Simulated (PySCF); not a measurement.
# One shape, several levels: CH3F3Hf (SMILES [CH3][Hf]([F])([F])[F])

We compute a comparison of 6 runs (HF/def2-SVP, HF/def2-SVPD, M06-2X/def2-SVP, PBE0/def2-SVP, BLYP/def2-SVPD, M06-2X/def2-TZVP) of CH3F3Hf. Input form: a Python script.

Program for the calculation: PySCF 2.14.0.

1 further run of the same task is left out (set aside as unsound or not needed).

## (1) Starting point

CH3F3Hf: 8 atoms, total charge 0, spin state singlet. As SMILES, `[CH3][Hf]([F])([F])[F]`. The shape comes from GFN2-xTB, which is rough for such elements, and wasn't checked as a minimum.

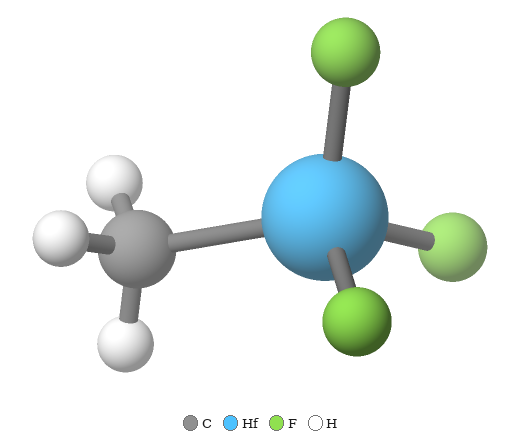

Viewed from a chosen angle; carbon grey, hafnium blue, fluorine green, hydrogen white.

## (2) Energy and gradient at HF/def2-SVP (core potential) (run 1)

run.py

```python
# [CH3][Hf]([F])([F])[F]
from pyscf import gto

mol = gto.Mole()
mol.atom = '''
C     -1.015610    -0.176980     0.614910
Hf     0.842880     0.145530    -0.508850
F      2.303560    -0.699630     0.285180
F      0.731150    -0.506590    -2.252260
F      1.275640     1.953580    -0.641860
H     -0.940610     0.136880     1.667820
H     -1.328520    -1.232810     0.638150
H     -1.868490     0.380020     0.196910
'''
mol.ecp = {'Hf': 'def2-svp'}
mol.max_memory = 1860
mol.verbose = 3
mol.charge = 0
mol.spin = 0
mol.basis = 'def2-svp'
mol.build()

hf = mol.RHF()
hf.conv_tol = 1e-10
hf.kernel()
if not hf.converged:
    hf = hf.newton().run(hf.mo_coeff, hf.mo_occ)

energy = hf.e_tot
print('E = %.10f Eh' % energy)
grad = hf.nuc_grad_method().kernel()
hf.analyze()
```

Run with:

```sh
$ OMP_NUM_THREADS=1 python run.py
```

Standard output:

```text
converged SCF energy = -385.384124291594
[... 22 lines left out ...]
MO #13  energy= -0.683690345524931 occ= 2
[... 17 lines left out ...]
MO #31  energy= 0.173353148990544  occ= 0
[... 17 lines left out ...]
MO #49  energy= 0.93148261451319   occ= 0
[... 17 lines left out ...]
MO #67  energy= 1.68149609547559   occ= 0
[... 17 lines left out ...]
MO #85  energy= 3.27535647565151   occ= 0
[... 17 lines left out ...]
MO #103 energy= 707.056130741314   occ= 0
[... 9 lines left out ...]
Dipole moment(X, Y, Z, Debye): -1.80512, -0.30976,  1.10196
```

It took 13 s on 1 thread of Intel Xeon at 2.70GHz, shared host; peak memory 0.23 GiB.

## (3) Energy and gradient at HF/def2-SVPD (core potential) (run 2)

run.py

```python
from pyscf import gto

system = gto.M(
    atom='''
C     -1.919225    -0.334444     1.162011
Hf     1.592812     0.275012    -0.961587
F      4.353098    -1.322109     0.538912
F      1.381673    -0.957316    -4.256155
F      2.410610     3.691731    -1.212940
H     -1.777495     0.258666     3.151723
H     -2.510539    -2.329673     1.205929
H     -3.530934     0.718134     0.372106
''',
    basis='def2-svpd',
    charge=0,
    spin=0,
    ecp={'Hf': 'def2-svp'},
    unit='bohr',
    verbose=4,
    max_memory=1860,
)

mf = system.RHF()
mf.conv_tol = 1e-10
mf.kernel()
if not mf.converged:
    mf = mf.newton().run(mf.mo_coeff, mf.mo_occ)

etot = mf.e_tot
print('E(%s) = %.9f' % ('HF', etot))
grad = mf.nuc_grad_method().kernel()
dip = mf.dip_moment()
pop, q = mf.mulliken_pop()
```

Run with:

```sh
$ OMP_NUM_THREADS=1 python run.py
```

Standard output:

```text
PySCF version 2.14.0

[... 64 lines left out ...]
converged SCF energy = -385.407521404282
[... 12 lines left out ...]
Dipole moment(X, Y, Z, Debye): -1.76870, -0.30314,  1.07920
[... 157 lines left out ...]
charge of    7H =      0.01685
```

Wall time 40 s (1 thread of Intel Xeon at 2.70GHz, shared host); peak memory 0.58 GiB.

Runs 3 to 5 aren't shown in full; the table further down has their settings and results.

## (4) Energy and forces at M06-2X/def2-TZVP (core potential) (run 6)

calc.py

```python
from pyscf import gto, dft

mol = gto.Mole()
mol.atom = [
    ('C', (-1.015610, -0.176980, 0.614910)),
    ('Hf', (0.842880, 0.145530, -0.508850)),
    ('F', (2.303560, -0.699630, 0.285180)),
    ('F', (0.731150, -0.506590, -2.252260)),
    ('F', (1.275640, 1.953580, -0.641860)),
    ('H', (-0.940610, 0.136880, 1.667820)),
    ('H', (-1.328520, -1.232810, 0.638150)),
    ('H', (-1.868490, 0.380020, 0.196910)),
]
mol.basis = 'def2-tzvp'
mol.spin = 0
mol.ecp = {'Hf': 'def2-svp'}
mol.max_memory = 1860
mol.verbose = 3
mol.build()

mf = dft.RKS(mol)
mf.xc = 'm06-2x'
mf.conv_tol = 1e-10
mf.grids.level = 5
mf.kernel()
if not mf.converged:
    mf = mf.newton().run(mf.mo_coeff, mf.mo_occ)

etot = mf.e_tot
print(f'total energy: {etot:.8f} hartree')
grad = mf.nuc_grad_method().kernel()
dip = mf.dip_moment()
pop, q = mf.mulliken_pop()
```

Run with:

```sh
$ OMP_NUM_THREADS=1 python calc.py
```

Standard output:

```text
converged SCF energy = -387.649620131879
total energy: -387.64962013 hartree
[... 8 lines left out ...]
Dipole moment(X, Y, Z, Debye): -1.61172, -0.27530,  0.98281
[... 191 lines left out ...]
charge of    7H =      0.18037
```

Wall time 3.1 min (1 thread of Intel Xeon at 2.70GHz, shared host); peak memory 2.6 GiB.

## (5) All runs side by side

```
run                              level  integration grid  energy (Eh)  dipole moment (D)  HOMO energy (eV)  LUMO energy (eV)  wall time
  1       HF/def2-SVP (core potential)                 –  -385.384124               2.14            -11.82              1.76       13 s
  2      HF/def2-SVPD (core potential)                 –  -385.407521               2.09            -11.82              1.43       40 s
  3   M06-2X/def2-SVP (core potential)                 5  -387.215608               2.02             -9.70             -0.04       63 s
  4     PBE0/def2-SVP (core potential)                 5  -387.099278               1.90             -8.43             -0.41       44 s
  5    BLYP/def2-SVPD (core potential)                 5  -387.412296               1.73             -7.02             -1.39       86 s
  6  M06-2X/def2-TZVP (core potential)                 5  -387.649620               1.91             -9.78             -0.28    3.1 min
```

## (6) Summary of results

| quantity | value |
| --- | --- |
| run 6: total energy | -387.64962 Eh |
| run 6: dipole moment | 1.91 D |
| run 6: HOMO energy | -9.78 eV |
| run 6: LUMO energy | -0.28 eV |
| run 6: HOMO–LUMO gap | 9.50 eV |
| run 6: largest force on an atom | 1.302 eV/Å |

What this shows: The dipole moment (its size) runs from 1.73 D (BLYP/def2-SVPD) to 2.14 D (HF/def2-SVP). The two ends differ in method and basis. The HOMO–LUMO gap runs from 5.63 eV (BLYP/def2-SVPD) to 13.57 eV (HF/def2-SVP). Totals of different functionals can't be ranked against each other. All runs together took 7.2 min, the longest 3.1 min.
